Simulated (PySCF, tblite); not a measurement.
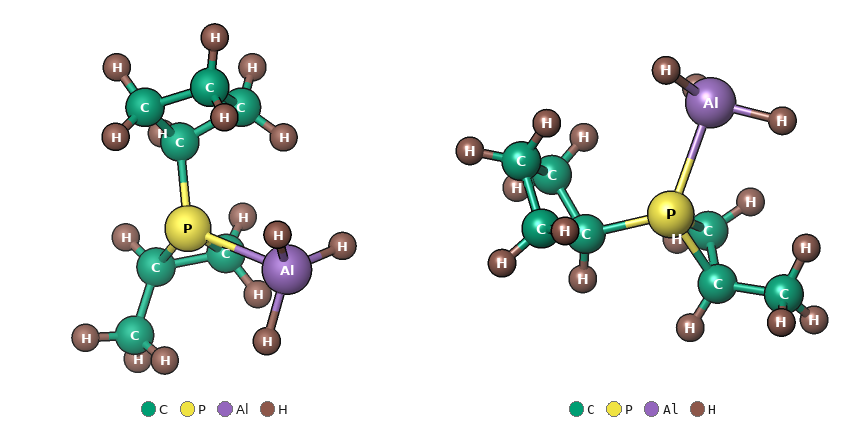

The same structure drawn twice, from different directions.

The computed structure is the end point of a GFN2-xTB optimisation. A GFN2-xTB frequency run at this geometry shows a minimum.

> Count the atoms of each element.

C₇H₁₆AlP, 25 atoms: 7 carbon, 16 hydrogen, 1 aluminium and 1 phosphorus.

> Give the symmetry (Schoenflies symbol).

C1.

More results for the same structure follow; atom numbers are the same in all pictures, views and colours differ.

### Geometry

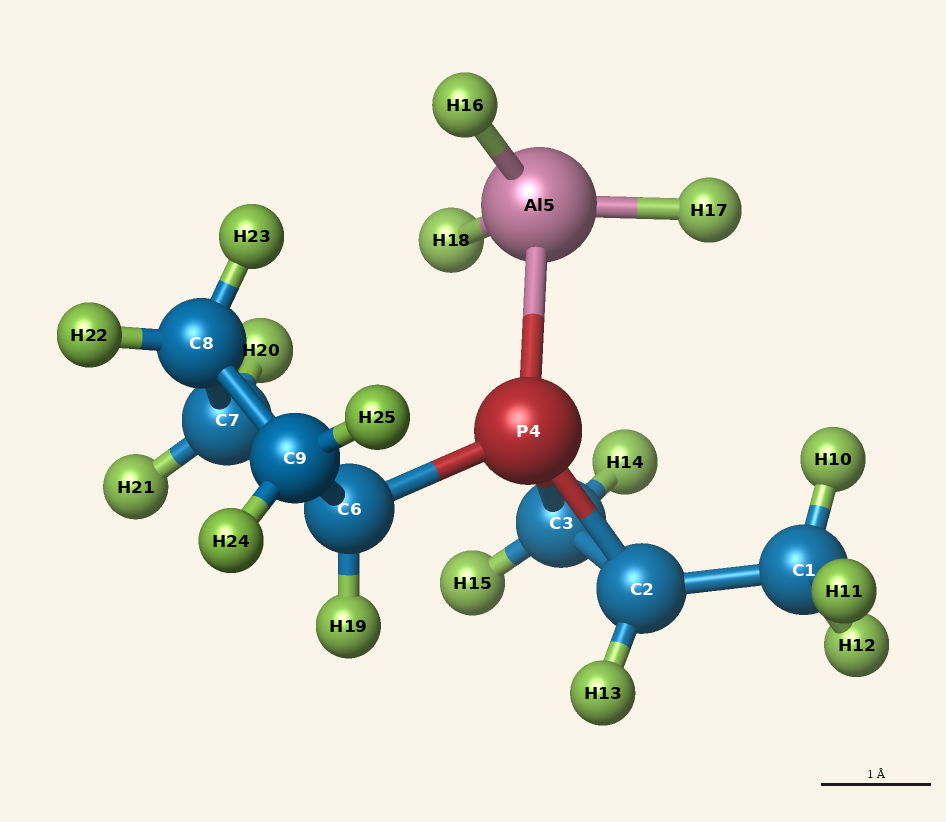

Numbered structure. A GFN2-xTB frequency run at this geometry shows a minimum.

What are the angles C1–C2–P4, C1–C2–H13, C2–C3–H15, C2–P4–C3, C2–P4–C6, P4–C3–H14, P4–C3–H15, P4–Al5–H16, P4–Al5–H17, P4–C6–C7, C6–C7–H21, C7–C6–H19?

```
     angle  degrees
  C1–C2–P4    117.4
 C1–C2–H13    114.5
 C2–C3–H15    118.6
  C2–P4–C3     47.9
  C2–P4–C6    104.9
 P4–C3–H14    115.7
 P4–C3–H15    117.9
P4–Al5–H16     96.0
P4–Al5–H17     93.5
  P4–C6–C7    110.1
 C6–C7–H21    113.0
 C7–C6–H19    116.7
```

### Ring current

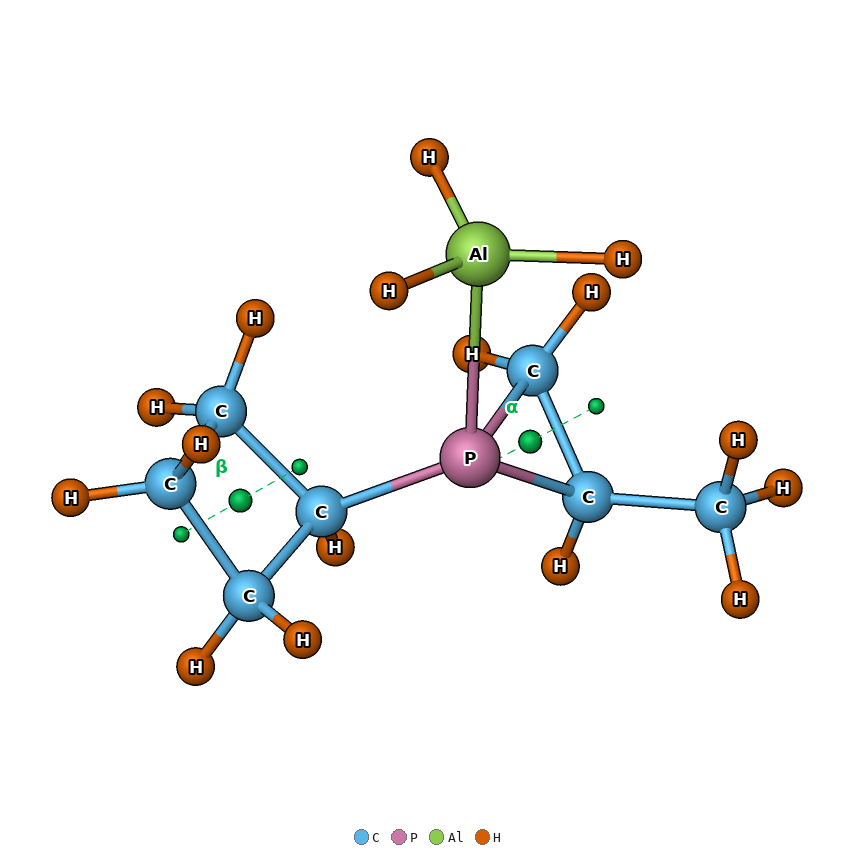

The small points mark where nucleus-independent chemical shifts (NICS) were computed: at the centre of each lettered ring and 1 Å above and below it. A GFN2-xTB frequency run at this geometry shows a minimum. Level of theory: GIAO PBE0/pcSseg-1 NMR shielding, non-relativistic, gas phase (PySCF 2.14.0).

Give NICS(0), NICS(1) and the out-of-plane component NICS(1)zz for each ring (means of the two sides).

```tsv
ring	members	NICS(0)	NICS(1)	NICS(1)zz
α	C2P	−40.3	−9.9	−23.9
β	C4	0.2	−0.5	3.7
```

Values in ppm.

### NMR shielding

The questions are on isotropic NMR shieldings of the H atoms. A GFN2-xTB frequency run at this geometry shows a minimum. Level of theory: GIAO PBE0/pcSseg-1 NMR shielding, non-relativistic, gas phase (PySCF 2.14.0).

Give the isotropic NMR shieldings of the H atoms atom by atom.

```tsv
atom	σ (ppm)
H10	30.74
H11	29.96
H12	30.20
H13	29.72
H14	30.20
H15	30.10
H16	27.06
H17	27.67
H18	27.32
H19	30.53
H20	29.10
H21	29.18
H22	29.79
H23	28.94
H24	29.23
H25	29.75
```

### Electronic properties

A GFN2-xTB frequency run at this geometry shows a minimum. Level of theory: PBE0/pcSseg-1, gas phase (PySCF 2.14.0).

> What is the dipole moment?

4.94 D.

> What is the LUMO energy (Kohn–Sham orbital)?

−0.80 eV.

> What is the HOMO energy (Kohn–Sham orbital)?

−7.19 eV.

The geometry is semi-empirical. Around Al, P such bond lengths and angles can be off by a tenth of an ångström or more and by several degrees, and values that hang on the shape move with them.

Timing: one of the runs behind this, the PBE0/pcSseg-1 NMR shielding run (25 atoms in its input), needed 4.1 min (wall time) on one thread (processor not recorded).
